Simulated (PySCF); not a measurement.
Geometry relaxation, with input and output: B2

System: B2, multiplicity 3.
Method: HF/STO-3G, UHF (PySCF 2.14.0).

The geometry comes from this level: GFN2-xTB. Figures and captions count atoms from 1; the log counts them from 0 in places.

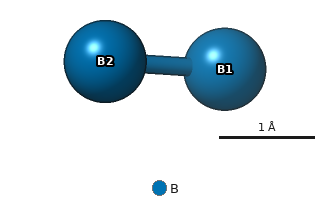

The structure as given in the input (ball-and-stick view, seen at a tilt; atoms are numbered from 1 in the order of the input).

**Summary**

- outcome: converged
- total energy: −48.350383 hartree
- basis functions: 10
- ⟨S²⟩: 2.003
- dipole moment: 0.00 D
- hardware: 1 thread of AMD EPYC (Zen 5), 16 GiB of memory available, shared host
- wall time: 0.52 s
- peak memory: 0.14 GiB

**Input (input.py)**
```python
from pyscf import gto, scf
from pyscf.geomopt.geometric_solver import kernel as optimise

system = gto.M(
    atom=[
    ('B', (0.000000, 0.000000, 0.000000)),
    ('B', (0.000000, 0.000000, 1.405120)),
],
    basis='sto-3g',
    charge=0,
    spin=2,
    verbose=3,
    max_memory=1860,
)

calc0 = scf.UHF(system)
calc0.conv_tol = 1e-10
converged, mol_eq = optimise(calc0, maxsteps=60, convergence_set='GAU_TIGHT')
print('converged:', converged)
print(mol_eq.tostring())

calc0.reset(mol_eq)
system = mol_eq
calc0.kernel()
if not calc0.converged:
    calc0 = calc0.newton().run(calc0.mo_coeff, calc0.mo_occ)
etot = calc0.e_tot
print('E(%s) = %.9f' % ('HF', etot))
```

Launched with:
```bash
OMP_NUM_THREADS=1 python input.py
```

**Output**
```
#|     Arguments passed to driver run_optimizer():      |#
convergence_set           GAU_TIGHT
customengine              <pyscf.geomopt.geometric_solver.PySCFEngine object>
maxiter                   60
----------------------------------------------------------
Custom engine selected.
Bonds will be generated from interatomic distances less than 1.20 times sum of covalent radii
6 internal coordinates being used (instead of 6 Cartesians)
Internal coordinate system (atoms numbered from 1):
Distance 1-2
Translation-X 1-2
Translation-Y 1-2
Translation-Z 1-2
Rotation-A 1-2
Rotation-B 1-2
Rotation-C 1-2
<class 'geometric.internal.Distance'> : 1
<class 'geometric.internal.TranslationX'> : 1
<class 'geometric.internal.TranslationY'> : 1
<class 'geometric.internal.TranslationZ'> : 1
<class 'geometric.internal.RotationA'> : 1
<class 'geometric.internal.RotationB'> : 1
<class 'geometric.internal.RotationC'> : 1
> ===== Optimization Info: ====
> Job type: Energy minimization
> Maximum number of optimization cycles: 60
> Initial / maximum trust radius (Angstrom): 0.100 / 0.300
> Convergence Criteria:
> Will converge when all 5 criteria are reached:
>  |Delta-E| < 1.00e-06
>  RMS-Grad  < 1.00e-05
>  Max-Grad  < 1.50e-05
>  RMS-Disp  < 4.00e-05
>  Max-Disp  < 6.00e-05
> === End Optimization Info ===

Geometry optimization cycle 1
Cartesian coordinates (Angstrom)
 Atom        New coordinates             dX        dY        dZ
   B   0.000000   0.000000   0.000000    0.000000  0.000000  0.000000
   B   0.000000   0.000000   1.405120    0.000000  0.000000  0.000000

WARN: Mole.unit (angstrom) is changed to Bohr

WARN: HOMO -0.0105697295084346 >= LUMO -0.0105697295084353

converged SCF energy = -48.3380697341697  <S^2> = 2.0020898  2S+1 = 3.0013929
--------------- UHF_Scanner gradients ---------------
         x                y                z
0 B     0.0000000000     0.0000000000     0.1142625912
1 B    -0.0000000000    -0.0000000000    -0.1142625912
----------------------------------------------
cycle 1: E = -48.3380697342  dE = -48.3381  norm(grad) = 0.161592
Step    0 : Gradient = 1.143e-01/1.143e-01 (rms/max) Energy = -48.3380697342
Hessian Eigenvalues: 5.00000e-02 5.00000e-02 5.00000e-02 ... 5.00000e-02 5.00000e-02 4.47825e-01

Geometry optimization cycle 2
Cartesian coordinates (Angstrom)
 Atom        New coordinates             dX        dY        dZ
   B  -0.000000  -0.000000  -0.067510   -0.000000 -0.000000 -0.067510
   B   0.000000   0.000000   1.472630    0.000000  0.000000  0.067510
converged SCF energy = -48.3503339412875  <S^2> = 2.0025942  2S+1 = 3.001729
--------------- UHF_Scanner gradients ---------------
         x                y                z
0 B    -0.0000000000    -0.0000000000    -0.0057593111
1 B     0.0000000000     0.0000000000     0.0057593111
----------------------------------------------
cycle 2: E = -48.3503339413  dE = -0.0122642  norm(grad) = 0.0081449
Step    1 : Displace = 6.751e-02/6.751e-02 (rms/max) Trust = 1.000e-01 (=) Grad = 5.759e-03/5.759e-03 (rms/max) E (change) = -48.3503339413 (-1.226e-02) Quality = 0.841
Hessian Eigenvalues: 5.00000e-02 5.00000e-02 5.00000e-02 ... 5.00000e-02 5.00000e-02 4.70397e-01

Geometry optimization cycle 3
Cartesian coordinates (Angstrom)
 Atom        New coordinates             dX        dY        dZ
   B  -0.000000   0.000000  -0.064270    0.000000  0.000000  0.003239
   B   0.000000  -0.000000   1.469390   -0.000000 -0.000000 -0.003239
converged SCF energy = -48.3503789634934  <S^2> = 2.0025717  2S+1 = 3.001714
--------------- UHF_Scanner gradients ---------------
         x                y                z
0 B     0.0000000000     0.0000000000    -0.0015728328
1 B    -0.0000000000    -0.0000000000     0.0015728328
----------------------------------------------
cycle 3: E = -48.3503789635  dE = -4.50222e-05  norm(grad) = 0.00222432
Step    2 : Displace = 3.239e-03/3.239e-03 (rms/max) Trust = 1.414e-01 (+) Grad = 1.573e-03/1.573e-03 (rms/max) E (change) = -48.3503789635 (-4.502e-05) Quality = 1.277
Hessian Eigenvalues: 5.00000e-02 5.00000e-02 5.00000e-02 ... 5.00000e-02 5.00000e-02 3.41934e-01

Geometry optimization cycle 4
Cartesian coordinates (Angstrom)
 Atom        New coordinates             dX        dY        dZ
   B  -0.000000  -0.000000  -0.063053   -0.000000 -0.000000  0.001217
   B   0.000000   0.000000   1.468173    0.000000  0.000000 -0.001217
converged SCF energy = -48.3503825081721  <S^2> = 2.0025632  2S+1 = 3.0017083
--------------- UHF_Scanner gradients ---------------
         x                y                z
0 B    -0.0000000000     0.0000000000     0.0000348013
1 B     0.0000000000    -0.0000000000    -0.0000348013
----------------------------------------------
cycle 4: E = -48.3503825082  dE = -3.54468e-06  norm(grad) = 4.92164e-05
Step    3 : Displace = 1.217e-03/1.217e-03 (rms/max) Trust = 2.000e-01 (+) Grad = 3.480e-05/3.480e-05 (rms/max) E (change) = -48.3503825082 (-3.545e-06) Quality = 0.980
Hessian Eigenvalues: 5.00000e-02 5.00000e-02 5.00000e-02 ... 5.00000e-02 5.00000e-02 3.49500e-01

Geometry optimization cycle 5
Cartesian coordinates (Angstrom)
 Atom        New coordinates             dX        dY        dZ
   B   0.000000  -0.000000  -0.063080    0.000000 -0.000000 -0.000026
   B  -0.000000   0.000000   1.468200   -0.000000  0.000000  0.000026
converged SCF energy = -48.3503825098927  <S^2> = 2.0025634  2S+1 = 3.0017085
--------------- UHF_Scanner gradients ---------------
         x                y                z
0 B     0.0000000000    -0.0000000000    -0.0000006817
1 B    -0.0000000000     0.0000000000     0.0000006817
----------------------------------------------
cycle 5: E = -48.3503825099  dE = -1.72064e-09  norm(grad) = 9.64035e-07
```

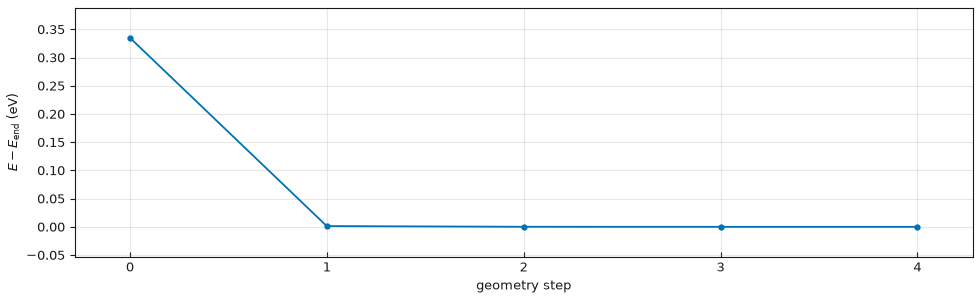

Progress of the relaxation, step by step (steps are counted from 0).

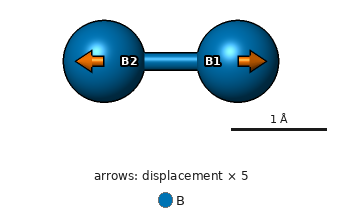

The starting structure with the displacements as orange arrows, magnified 5 times (ball-and-stick view, seen on its broad side). The two geometries are laid on each other by the best rigid fit. The energy falls by 0.335 eV in 4 geometry steps. Largest force component: 5.9 eV/Å at the start, under 0.0001 eV/Å at the end. The largest moves after the best rigid fit, 0.063 Å, are those of B1 and B2. Distances before and after: B1–B2 1.405 → 1.531 Å. (Atoms are counted from 1 in the order of the input.)

```
Step    4 : Displace = 2.635e-05/2.635e-05 (rms/max) Trust = 2.828e-01 (+) Grad = 6.817e-07/6.817e-07 (rms/max) E (change) = -48.3503825099 (-1.721e-09) Quality = 0.993
Hessian Eigenvalues: 5.00000e-02 5.00000e-02 5.00000e-02 ... 5.00000e-02 5.00000e-02 3.49500e-01
Converged! =D

converged: True
B           0.00000000       -0.00000000       -0.06307967
B          -0.00000000        0.00000000        1.46819967

WARN: HOMO 0.0241074271040662 >= LUMO 0.0241074271040655

converged SCF energy = -48.3503825098945  <S^2> = 2.0025634  2S+1 = 3.0017084
E(HF) = -48.350382510
```

**Trajectory as extended XYZ (Å, eV, eV/Å), 5 frames, from step=0 to step=4**
```
2
Properties=species:S:1:pos:R:3:forces:R:3 step=0 energy=-1315.34589
B     0.0000    0.0000    0.0000    0.0000   0.0000  -5.8756
B     0.0000    0.0000    1.4051    0.0000   0.0000   5.8756
2
Properties=species:S:1:pos:R:3:forces:R:3 step=1 energy=-1315.67961
B     0.0000    0.0000   -0.0675    0.0000   0.0000   0.2962
B     0.0000    0.0000    1.4726    0.0000   0.0000  -0.2962
2
Properties=species:S:1:pos:R:3:forces:R:3 step=2 energy=-1315.68084
B     0.0000    0.0000   -0.0643    0.0000   0.0000   0.0809
B     0.0000    0.0000    1.4694    0.0000   0.0000  -0.0809
2
Properties=species:S:1:pos:R:3:forces:R:3 step=3 energy=-1315.68093
B     0.0000    0.0000   -0.0631    0.0000   0.0000  -0.0018
B     0.0000    0.0000    1.4682    0.0000   0.0000   0.0018
2
Properties=species:S:1:pos:R:3:forces:R:3 step=4 energy=-1315.68093
B     0.0000    0.0000   -0.0631    0.0000   0.0000   0.0000
B     0.0000    0.0000    1.4682    0.0000   0.0000   0.0000
```
